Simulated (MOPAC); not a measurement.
**C3H6 (propene): RM1**

What is the vertical ionisation energy of C3H6 (propene) at RM1? 

Program for the calculation: MOPAC 23.2.5.

3 further runs of the same task are left out: 3 set aside as unsound or not needed.

## Step 1: The system as given

C3H6 has 9 atoms, charge 0, and is taken as a singlet. SMILES: `C=CC`. Geometry: optimised at RM1.

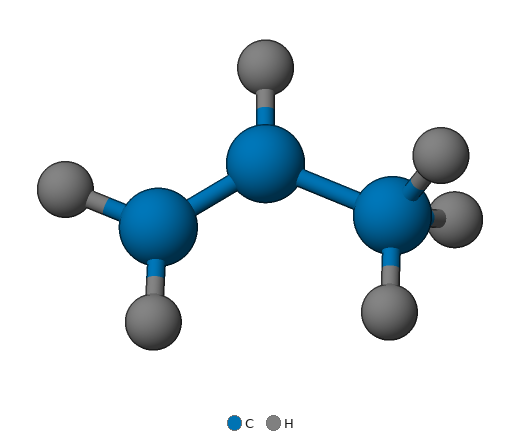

The structure, seen from a chosen angle (carbon blue, hydrogen grey).

## Step 2: The harmonic vibrations at RM1

File job.mop:

```
RM1 FORCE THERMO AUX(PRECISION=9) THREADS=1
C3H6 frequencies

C     -1.118746 +1     0.548162 +1    -0.574303 +1
C      0.173083 +1     0.269317 +1    -0.458668 +1
C      0.731674 +1    -0.536567 +1     0.656382 +1
H     -1.879404 +1     0.217875 +1     0.125999 +1
H     -1.529745 +1     1.136992 +1    -1.388062 +1
H      0.903054 +1     0.627070 +1    -1.193438 +1
H      1.253351 +1    -1.429914 +1     0.280209 +1
H      1.466799 +1     0.042135 +1     1.236461 +1
H     -0.026607 +1    -0.890486 +1     1.370210 +1
```

Run with:

```
$ mopac job.mop
```

job.out:

```text
MOPAC v23.2.5
RM1 CALCULATION RESULTS
[...]
           Empirical Formula: C3 H6  =     9 atoms
      MOLECULAR POINT GROUP   :   Cs
[...]
 DIPOLE           X         Y         Z       TOTAL
 POINT-CHG.     0.250     0.093    -0.001     0.267
 HYBRID         0.001     0.019    -0.000     0.019
 SUM            0.252     0.112    -0.002     0.275
          GRADIENT NORM =   0.02986
[...]
          ZERO POINT ENERGY      48.512 KCAL/MOL
[...]
 FREQUENCY            72.28         C 3 -- H 7         +30.7% (698.1%)      0.1%
[...]
 FREQUENCY           468.51         C 2 -- C 3         +22.1% (154.4%)      0.0%
[...]
 FREQUENCY          3047.07         C 2 -- H 6         +86.5% ( 94.2%)    100.0%
[...]
 FREQUENCY          3075.56         C 3 -- H 9         +39.2% ( 60.9%)     96.8%
[...]
 FREQUENCY          3102.70         C 1 -- H 4         +58.6% ( 78.2%)     98.4%
[...]
 FREQUENCY          3114.68         C 1 -- H 5         +59.4% ( 77.0%)     96.7%
[...]
   TEMP. (K)   PARTITION FUNCTION   H.O.F.    ENTHALPY  HEAT CAPACITY ENTROPY
                                   KCAL/MOL   CAL/MOLE    CAL/K/MOL  CAL/K/MOL
 298.00  VIB.     0.4267D+01                   926.3352     7.2865     5.9919
         ROT.     0.1447D+05                   888.2803     2.9808    22.0183
         INT.     0.6176D+05                  1814.6155    10.2673    28.0102
         TRA.     0.2639D+27                  1480.4672     4.9680    37.1356
         TOT.                        6.043    3295.0827    15.2353    65.1458
 200.00  VIB.     0.2607D+01                   390.8922     3.8483     3.8586
         ROT.     0.7958D+04                   596.1613     2.9808    20.8297
[...]
           FORCE CONSTANT IN CARTESIAN COORDINATES (Millidynes/A)
    ATOM   CHEMICAL       X               Y               Z
   NUMBER   SYMBOL  FORCE CONSTANT  FORCE CONSTANT  FORCE CONSTANT
      1       C       14.335220        8.437217        1.992275
      2       C       14.399619        8.837078        2.403635
      3       C        8.057957        8.483974        7.479487
      4       H        2.230564        3.820988        0.345686
      5       H        2.136649        3.892402        0.344109
      6       H        1.984480        3.974385        0.369584
      7       H        2.168919        0.669549        3.494042
      8       H        2.168302        0.669608        3.494600
      9       H        2.058610        3.829613        0.550447
[...]
 * JOB ENDED NORMALLY *
[...]
```

Wall time 0.14 s (1 thread of AMD EPYC 7R43 (Zen 3), shared host).

## Step 3: The doublet cation: a single-point energy at RM1

File run.mop:

```
RM1 CHARGE=1 1SCF UHF DOUBLET DISP THREADS=1 AUX(PRECISION=6)
C3H6

C -1.118746 1 0.548162 1 -0.574303 1
C 0.173083 1 0.269317 1 -0.458668 1
C 0.731674 1 -0.536567 1 0.656382 1
H -1.879404 1 0.217875 1 0.125999 1
H -1.529745 1 1.136992 1 -1.388062 1
H 0.903054 1 0.627070 1 -1.193438 1
H 1.253351 1 -1.429914 1 0.280209 1
H 1.466799 1 0.042135 1 1.236461 1
H -0.026607 1 -0.890486 1 1.370210 1
```

Run with:

```
$ mopac run.mop
```

run.out:

```text
MOPAC v23.2.5
RM1 CALCULATION RESULTS
[...]
           Empirical Formula: C3 H6  =     9 atoms
      MOLECULAR POINT GROUP   :   Cs
[...]
     SCF FIELD WAS ACHIEVED
[...]
                              SUM =        225.53524 KCAL/MOL = FINAL HEAT OF FORMATION
          TOTAL ENERGY            =       -451.37358 EV
          ELECTRONIC ENERGY       =      -1392.25632 EV
          CORE-CORE REPULSION     =        940.88275 EV
          COSMO AREA              =         91.67 SQUARE ANGSTROMS
          COSMO VOLUME            =         73.92 CUBIC ANGSTROMS
          IONIZATION POTENTIAL    =         17.614670 EV
          ALPHA SOMO LUMO (EV)    =        -17.615 -6.607
          BETA  SOMO LUMO (EV)    =        -18.443 -9.178
          NO. OF ALPHA ELECTRONS  =          9
          NO. OF BETA  ELECTRONS  =          8
          MOLECULAR WEIGHT        =         42.0804         POINT GROUP:  Cs
[...]
                             CARTESIAN COORDINATES
   1    C       -1.118746000     0.548162000    -0.574303000
   2    C        0.173083000     0.269317000    -0.458668000
   3    C        0.731674000    -0.536567000     0.656382000
   4    H       -1.879404000     0.217875000     0.125999000
   5    H       -1.529745000     1.136992000    -1.388062000
   6    H        0.903054000     0.627070000    -1.193438000
   7    H        1.253351000    -1.429914000     0.280209000
   8    H        1.466799000     0.042135000     1.236461000
   9    H       -0.026607000    -0.890486000     1.370210000
           Empirical Formula: C3 H6  =     9 atoms
      MOLECULAR POINT GROUP   :   Cs
[...]
              NET ATOMIC CHARGES AND DIPOLE CONTRIBUTIONS
  ATOM NO.   TYPE          CHARGE      No. of ELECS.   s-Pop       p-Pop
    1          C           0.081821        3.9182     1.23096     2.68722
    2          C           0.190781        3.8092     1.23108     2.57814
    3          C          -0.288025        4.2880     1.16724     3.12078
    4          H           0.164039        0.8360     0.83596
    5          H           0.165352        0.8346     0.83465
    6          H           0.166274        0.8337     0.83373
    7          H           0.189734        0.8103     0.81027
    8          H           0.190682        0.8093     0.80932
    9          H           0.139344        0.8607     0.86066
 DIPOLE           X         Y         Z       TOTAL
 POINT-CHG.    -0.528     0.568    -0.739     1.071
 HYBRID        -0.057     0.039    -0.046     0.083
 SUM           -0.585     0.607    -0.785     1.152
[...]
                    (S**2)  =    0.753984
[...]
 * JOB ENDED NORMALLY *
[...]
```

Run time: 0.04 s. Hardware: 1 thread of AMD EPYC 7R43 (Zen 3), shared host.

## Step 4: Results

Level: RM1.

| quantity | value |
| --- | --- |
| run 2, RM1: heat of formation | 6.0 kcal/mol |
| run 2, RM1: lowest harmonic wavenumber | 72 cm⁻¹ |
| run 2, RM1: highest harmonic wavenumber | 3115 cm⁻¹ |
| run 2, RM1: zero-point energy | 203.0 kJ/mol |
| doublet cation: total energy | -16.58767 Eh |
| doublet cation: HOMO energy (over α and β) | -17.61 eV |
| doublet cation: LUMO energy (over α and β) | -9.18 eV |
| doublet cation: heat of formation | 225.5 kcal/mol |
| doublet cation: ⟨S²⟩ | 0.754 |
| vertical ionisation energy (to the doublet cation) | 9.518 eV |

In words: The vertical ionisation energy comes to 9.52 eV (918 kJ/mol). All 21 modes (run 2, RM1) are real, so the shape is a minimum at this level.
